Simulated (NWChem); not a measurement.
# Energy and gradient calculation, with input and output: CH5Cl2NSn (part 1 of 2)

The run: energy and gradient calculation of CH5Cl2NSn, SMILES C[NH][SnH]([Cl])[Cl]. Method and program: HF/3-21G, RHF (NWChem 7.3.0).

The geometry comes from this level: PBE0-D4/def2-TZVP.

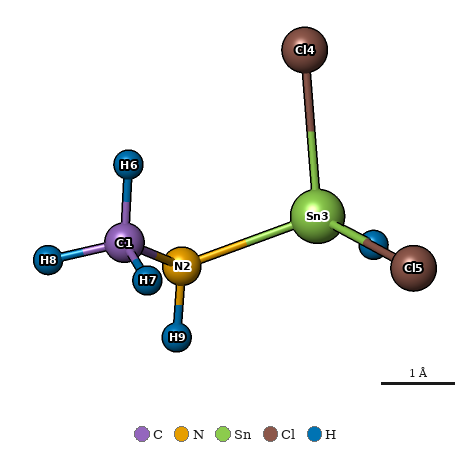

Figure 1. The input geometry (ball-and-stick view, seen at a tilt; atoms are numbered from 1 in the order of the input). Sticks mark near contacts. Bond lengths as drawn: Cl–Sn 2.31 to 2.33 Å, C–H 1.09 to 1.10 Å, C–N 1.46 Å, H–N 1.01 Å, H–Sn 1.69 Å and N–Sn 2.00 Å.

### Input file
```
start ch5cl2nsn
title "CH5Cl2NSn"
memory stack 880 mb heap 220 mb global 1100 mb
charge 0

geometry units angstrom noautosym nocenter noautoz
 load ch5cl2nsn.xyz
end

basis spherical bse
 * library 3-21G
end

scf
 nopen 0
 rhf
 thresh 1e-08
 maxiter 80
end

task scf gradient
```

### File ch5cl2nsn.xyz
```
10
CH5Cl2NSn
C     -0.820600    -0.722800     1.006100
N      0.538000    -0.355100     0.632000
Sn     0.847600     0.627700    -1.077600
Cl    -0.132600    -0.682400    -2.711000
Cl    -0.323400     2.642900    -1.140000
H     -1.311600    -1.210700     0.161600
H     -1.446600     0.121500     1.319100
H     -0.790300    -1.448400     1.823700
H      1.042400     0.053000     1.408200
H      2.480100     0.923100    -1.419200
```

Command:
```bash
nwchem ch5cl2nsn.nw > ch5cl2nsn.out
```

### What the program printed
```
Northwest Computational Chemistry Package (NWChem) 7.3.0
             --------------------------------------------------------

           Job information
           ---------------

    nwchem branch   = 7.3.0
    use scalapack   = T
    input           = ch5cl2nsn.nw
    prefix          = ch5cl2nsn.
    data base       = ./ch5cl2nsn.db
    status          = startup
    nproc           =        1

           Memory information
           ------------------

    heap     =     28835834 doubles =      220.0 Mbytes
    stack    =    115343359 doubles =      880.0 Mbytes
    global   =    144179200 doubles =     1100.0 Mbytes (distinct from heap & stack)
    total    =    288358393 doubles =     2200.0 Mbytes
    verify   = yes
    hardfail = no

           Directory information
           ---------------------

  0 permanent = .
  0 scratch   = .

                                NWChem Input Module
                                -------------------

                                     CH5Cl2NSn
                                     ---------

 Scaling coordinates for geometry "geometry" by  1.889725989
 (inverse scale =  0.529177249)

                             Geometry "geometry" -> ""
                             -------------------------

 Output coordinates in angstroms (scale by  1.889725989 to convert to a.u.)

  No.       Tag          Charge          X              Y              Z
 ---- ---------------- ---------- -------------- -------------- --------------
    1 C                    6.0000    -0.82060000    -0.72280000     1.00610000
    2 N                    7.0000     0.53800000    -0.35510000     0.63200000
    3 Sn                  50.0000     0.84760000     0.62770000    -1.07760000
    4 Cl                  17.0000    -0.13260000    -0.68240000    -2.71100000
    5 Cl                  17.0000    -0.32340000     2.64290000    -1.14000000
    6 H                    1.0000    -1.31160000    -1.21070000     0.16160000
    7 H                    1.0000    -1.44660000     0.12150000     1.31910000
    8 H                    1.0000    -0.79030000    -1.44840000     1.82370000
    9 H                    1.0000     1.04240000     0.05300000     1.40820000
   10 H                    1.0000     2.48010000     0.92310000    -1.41920000

      Atomic Mass
      -----------

      C                 12.000000
      N                 14.003070
      Sn               117.901800
      Cl                34.968850
      H                  1.007825

 Effective nuclear repulsion energy (a.u.)     749.0175866408

            Nuclear Dipole moment (a.u.)
            ----------------------------
        X                 Y               Z
 ---------------- ---------------- ----------------
    63.2007518525   106.4473200737  -199.5418363121

            XYZ format geometry
            -------------------
    10
 geometry
 C                    -0.82060000    -0.72280000     1.00610000
 N                     0.53800000    -0.35510000     0.63200000
 Sn                    0.84760000     0.62770000    -1.07760000
 Cl                   -0.13260000    -0.68240000    -2.71100000
 Cl                   -0.32340000     2.64290000    -1.14000000
 H                    -1.31160000    -1.21070000     0.16160000
 H                    -1.44660000     0.12150000     1.31910000
 H                    -0.79030000    -1.44840000     1.82370000
 H                     1.04240000     0.05300000     1.40820000
 H                     2.48010000     0.92310000    -1.41920000

 ==============================================================================
                                internuclear distances
 ------------------------------------------------------------------------------
       center one      |      center two      | atomic units |  angstroms
 ------------------------------------------------------------------------------
    2 N                |   1 C                |     2.75210  |     1.45635
    3 Sn               |   2 N                |     3.77211  |     1.99612
    4 Cl               |   3 Sn               |     4.36897  |     2.31196
    5 Cl               |   3 Sn               |     4.40601  |     2.33156
    6 H                |   1 C                |     2.06345  |     1.09193
    7 H                |   1 C                |     2.07241  |     1.09667
    8 H                |   1 C                |     2.06654  |     1.09356
    9 H                |   2 N                |     1.91176  |     1.01166
   10 H                |   3 Sn               |     3.20085  |     1.69381
 ------------------------------------------------------------------------------
                         number of included internuclear distances:          9
 ==============================================================================

 ==============================================================================
                                 internuclear angles
 ------------------------------------------------------------------------------
        center 1       |       center 2       |       center 3       |  degrees
 ------------------------------------------------------------------------------
    2 N                |   1 C                |   6 H                |   109.49
    2 N                |   1 C                |   7 H                |   114.30
    2 N                |   1 C                |   8 H                |   109.50
    6 H                |   1 C                |   7 H                |   107.94
    6 H                |   1 C                |   8 H                |   107.11
    7 H                |   1 C                |   8 H                |   108.26
    1 C                |   2 N                |   3 Sn               |   119.28
    1 C                |   2 N                |   9 H                |   111.71
    3 Sn               |   2 N                |   9 H                |   112.41
    2 N                |   3 Sn               |   4 Cl               |   105.09
    2 N                |   3 Sn               |   5 Cl               |   111.75
    2 N                |   3 Sn               |  10 H                |   114.08
    4 Cl               |   3 Sn               |   5 Cl               |   104.95
    4 Cl               |   3 Sn               |  10 H                |   111.41
    5 Cl               |   3 Sn               |  10 H                |   109.14
 ------------------------------------------------------------------------------
                            number of included internuclear angles:         15
 ==============================================================================

 Summary of "ao basis" -> "" (spherical)
 ------------------------------------------------------------------------------
       Tag                 Description            Shells   Functions and Types
 ---------------- ------------------------------  ------  ---------------------
 *                           3-21G                    on all atoms

                      Basis "ao basis" -> "ao basis" (spherical)
                      -----
  [basis functions not shown]

 Summary of "ao basis" -> "ao basis" (spherical)
 ------------------------------------------------------------------------------
       Tag                 Description            Shells   Functions and Types
 ---------------- ------------------------------  ------  ---------------------
 C                           3-21G                   5        9   3s2p
 N                           3-21G                   5        9   3s2p
 Sn                          3-21G                  13       31   6s5p2d
 Cl                          3-21G                   7       13   4s3p
 H                           3-21G                   2        2   2s

                                 NWChem SCF Module
                                 -----------------

                                     CH5Cl2NSn

  ao basis        = "ao basis"
  functions       =    85
  atoms           =    10
  closed shells   =    51
  open shells     =     0
  charge          =   0.00
  wavefunction    = RHF
  input vectors   = atomic
  output vectors  = ./ch5cl2nsn.movecs
  use symmetry    = F
  symmetry adapt  = F

 Summary of "ao basis" -> "ao basis" (spherical)
 ------------------------------------------------------------------------------
       Tag                 Description            Shells   Functions and Types
 ---------------- ------------------------------  ------  ---------------------
 C                           3-21G                   5        9   3s2p
 N                           3-21G                   5        9   3s2p
 Sn                          3-21G                  13       31   6s5p2d
 Cl                          3-21G                   7       13   4s3p
 H                           3-21G                   2        2   2s

 Forming initial guess at       0.1s

      Superposition of Atomic Density Guess
      -------------------------------------

 Sum of atomic energies:       -7004.78478439

      Non-variational initial energy
      ------------------------------

 Total energy =   -7006.529360
 1-e energy   =  -11161.271067
 2-e energy   =    3405.724121
 HOMO         =      -0.279034
 LUMO         =       0.019594

 Starting SCF solution at       0.6s

 ----------------------------------------------
         Quadratically convergent ROHF

 Convergence threshold     :          1.000E-08
 Maximum no. of iterations :           80
 Final Fock-matrix accuracy:          1.000E-10
 ----------------------------------------------

              iter       energy          gnorm     gmax       time
             ----- ------------------- --------- --------- --------
                 1    -7005.6249933438  7.98D-01  1.37D-01      1.4
                 2    -7005.6760490196  3.15D-01  9.80D-02      2.0
                 3    -7005.6826283082  1.99D-02  4.43D-03      3.6
                 4    -7005.6826985566  2.07D-04  6.24D-05      6.3
                 5    -7005.6826985666  2.85D-08  6.88D-09     10.8
                 6    -7005.6826985666  9.63D-10  2.12D-10     12.9

       Final RHF  results
       ------------------

         Total SCF energy =  -7005.682698566563
      One-electron energy = -11158.200269770054
      Two-electron energy =   3403.499984562680
 Nuclear repulsion energy =    749.017586640810

        Time for solution =     12.2s

             Final eigenvalues
             -----------------

              1
    1 *********
    2 -156.3162
    3 -145.4622
    4 -145.4619
    5 -145.4615
    6 -104.1024
    7 -104.1022
    8  -31.6234
    9  -26.9996
   10  -26.9986
   11  -26.9969
   12  -19.1667
   13  -19.1664
   14  -19.1647
   15  -19.1646
   16  -19.1639
   17  -15.4967
   18  -11.2136
   19  -10.4960
   20  -10.4950
   21   -7.9588
   22   -7.9583
   23   -7.9553
   24   -7.9553
   25   -7.9549
   26   -7.9549
   27   -5.6364
   28   -4.0230
   29   -4.0206
   30   -4.0161
   31   -1.5133
   32   -1.5104
   33   -1.5064
   34   -1.5012
   35   -1.5010
   36   -1.1841
   37   -1.0986
   38   -1.0797
   39   -0.9158
   40   -0.6960
   41   -0.6488
   42   -0.6107
   43   -0.5797
   44   -0.5235
   45   -0.5147
   46   -0.5053
   47   -0.4700
   48   -0.4689
   49   -0.4585
   50   -0.4583
   51   -0.3953
   52    0.0858
   53    0.0984
   54    0.1367
   55    0.1980
   56    0.2543
   57    0.2962
   58    0.3154
   59    0.3393
   60    0.3439
   61    0.3621

                       ROHF Final Molecular Orbital Analysis
                       -------------------------------------

 Vector   36  Occ=2.000000D+00  E=-1.184128D+00
              MO Center=  2.2D-01, -3.1D-01,  7.0D-01, r^2= 1.2D+00
   Bfn.  Coefficient  Atom+Function         Bfn.  Coefficient  Atom+Function
  ----- ------------  ---------------      ----- ------------  ---------------
    15      0.593937   2 N  s                 6      0.226098   1 C  s
    10     -0.195547   2 N  s                11      0.170042   2 N  s

 Vector   37  Occ=2.000000D+00  E=-1.098566D+00
              MO Center= -1.2D-01,  8.2D-01, -1.8D+00, r^2= 3.8D+00
   Bfn.  Coefficient  Atom+Function         Bfn.  Coefficient  Atom+Function
  ----- ------------  ---------------      ----- ------------  ---------------
    55      0.392732   4 Cl s                59      0.391768   4 Cl s
    68      0.365355   5 Cl s                72      0.364034   5 Cl s
    51     -0.325422   4 Cl s                64     -0.302850   5 Cl s

 Vector   38  Occ=2.000000D+00  E=-1.079668D+00
              MO Center= -1.5D-01,  1.1D+00, -1.8D+00, r^2= 3.9D+00
   Bfn.  Coefficient  Atom+Function         Bfn.  Coefficient  Atom+Function
  ----- ------------  ---------------      ----- ------------  ---------------
    68     -0.413577   5 Cl s                72     -0.399719   5 Cl s
    55      0.386695   4 Cl s                59      0.371193   4 Cl s
    64      0.339339   5 Cl s                51     -0.316570   4 Cl s

 Vector   39  Occ=2.000000D+00  E=-9.158478D-01
              MO Center= -5.1D-01, -5.9D-01,  9.3D-01, r^2= 1.9D+00
   Bfn.  Coefficient  Atom+Function         Bfn.  Coefficient  Atom+Function
  ----- ------------  ---------------      ----- ------------  ---------------
     6      0.553830   1 C  s                15     -0.361751   2 N  s
     1     -0.175479   1 C  s                 2      0.169308   1 C  s

 Vector   40  Occ=2.000000D+00  E=-6.960001D-01
              MO Center=  4.3D-01,  5.5D-02, -2.2D-01, r^2= 4.1D+00
   Bfn.  Coefficient  Atom+Function         Bfn.  Coefficient  Atom+Function
  ----- ------------  ---------------      ----- ------------  ---------------
    32      0.361423   3 Sn s                18      0.244441   2 N  pz
    14      0.237332   2 N  pz               28     -0.229708   3 Sn s

 Vector   41  Occ=2.000000D+00  E=-6.488336D-01
              MO Center=  2.0D-01,  2.9D-02,  2.2D-01, r^2= 4.4D+00
   Bfn.  Coefficient  Atom+Function         Bfn.  Coefficient  Atom+Function
  ----- ------------  ---------------      ----- ------------  ---------------
    32      0.226492   3 Sn s                16     -0.194115   2 N  px
    12     -0.186127   2 N  px                3      0.180808   1 C  px
     5     -0.176282   1 C  pz               15      0.159935   2 N  s
    28     -0.152083   3 Sn s
```

The NWChem run behind this (10 atoms in its input) needed 18 s on one thread of Intel Xeon Platinum 8488C (Sapphire Rapids). The host was shared with other jobs.
